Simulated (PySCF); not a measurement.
# H₂Se₂: single-point calculation

System: H₂Se₂.
Method: MP2/STO-3G, RHF (PySCF 2.14.0).

A bond length was changed on purpose from its optimised value.

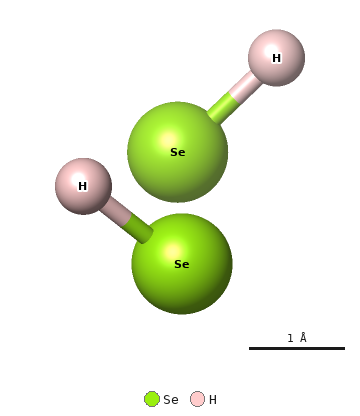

The input geometry (ball-and-stick view, seen at an oblique angle). Bond lengths as drawn: H–Se 1.46 Å.

### Summary

```csv
quantity,value
outcome,converged
total energy,−4748.280366 hartree
SCF energy,−4748.230182 hartree
correlation energy,−0.050184 hartree
basis functions,38
HOMO of the SCF reference,−7.63 eV
LUMO of the SCF reference,3.34 eV
hardware,"1 thread of Intel Xeon (Granite Rapids), 16 GiB of memory available, shared host"
wall time,0.56 s
peak memory,0.12 GiB
```

### The input (run.py)
```python
from pyscf import gto, scf, mp

mol = gto.M(
    atom='mol.xyz',
    verbose=3,
    max_memory=1860,
    basis='sto-3g',
    spin=0,
)

mf = scf.RHF(mol)
mf.conv_tol = 1e-10
mf.kernel()
if not mf.converged:
    mf = mf.newton().run(mf.mo_coeff, mf.mo_occ)

pt = mp.MP2(mf, frozen=18).run()
energy = pt.e_tot
print(f'total energy: {energy:.8f} hartree')
```

### File mol.xyz
```
4

Se    -1.413714    -0.318356    -0.831876
Se     1.180770    -0.391040     0.023760
H     -1.540524     1.130154    -0.933196
H      0.908650    -0.396530     1.456110
```

Launched with:
```bash
OMP_NUM_THREADS=1 python run.py
```

### Log
```
converged SCF energy = -4748.23018227271
E(RMP2) = -4748.2803662626  E_corr = -0.050183989897362
E(SCS-RMP2) = -4748.28958007585  E_corr = -0.0593978031431453
total energy: -4748.28036626 hartree
```

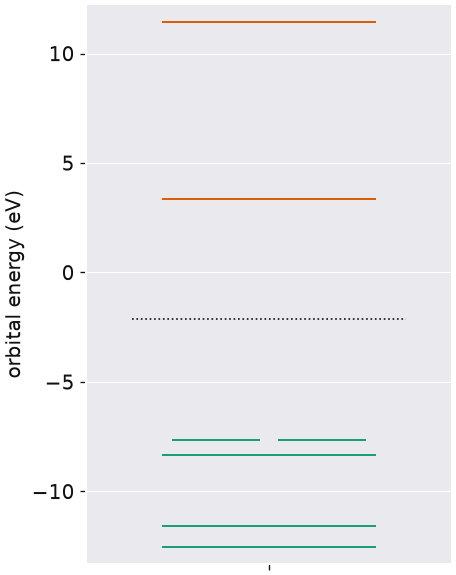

Orbital energies near the frontier (SCF reference); the dotted line parts filled from empty levels, and levels within 0.02 eV of each other stand side by side. Highest filled −7.63 eV, lowest empty 3.34 eV, 10.97 eV apart.
